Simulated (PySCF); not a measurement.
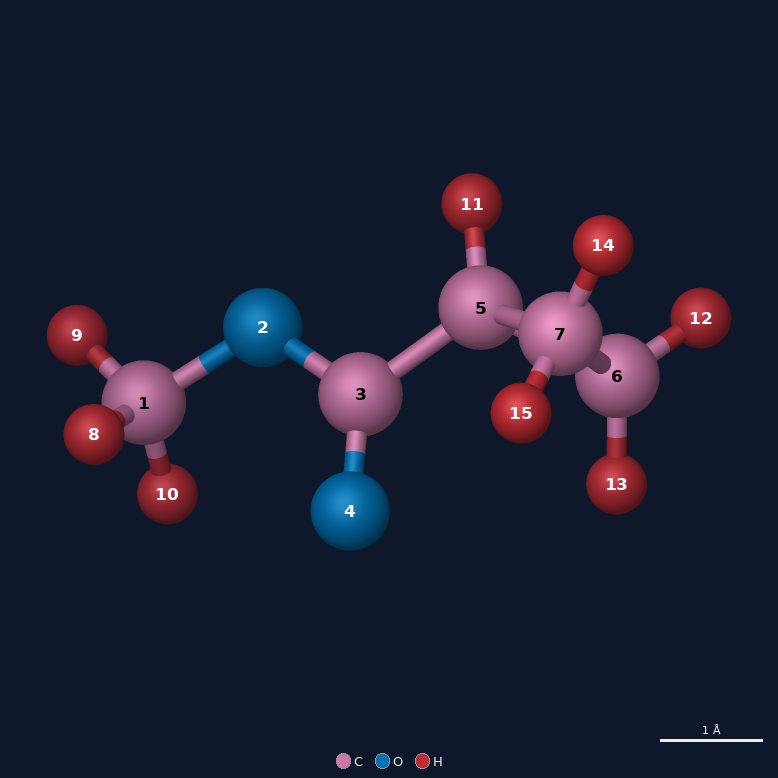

The view is orthographic, and the bar gives the scale. The computed structure is the end point of a PBE0-D3(BJ)/def2-SVP optimisation. No frequency run is at hand to confirm it as a minimum.

Give an XYZ file in the frame of the picture: x to the right, y up, z towards the viewer, origin at the mean of the atomic positions.

```xyz
15
C5H8O2
C   -2.55  -0.30  -1.02
O   -1.37   0.44  -0.75
C   -0.41  -0.22  -0.10
O   -0.51  -1.37   0.24
C    0.78   0.64   0.14
C    2.13  -0.04   0.09
C    1.57   0.38   1.40
H   -3.04  -0.62  -0.09
H   -3.21   0.36  -1.59
H   -2.31  -1.20  -1.61
H    0.69   1.66  -0.22
H    2.95   0.53  -0.34
H    2.12  -1.11  -0.14
H    1.99   1.25   1.91
H    1.18  -0.41   2.06
```

Timing: the PBE0-D3(BJ)/def2-SVP geometry optimisation behind this (15 atoms in its input) took 55 s on one thread of Arm Neoverse V2, with a peak memory of 0.53 GiB. The host was shared with other jobs, which can slow a run.
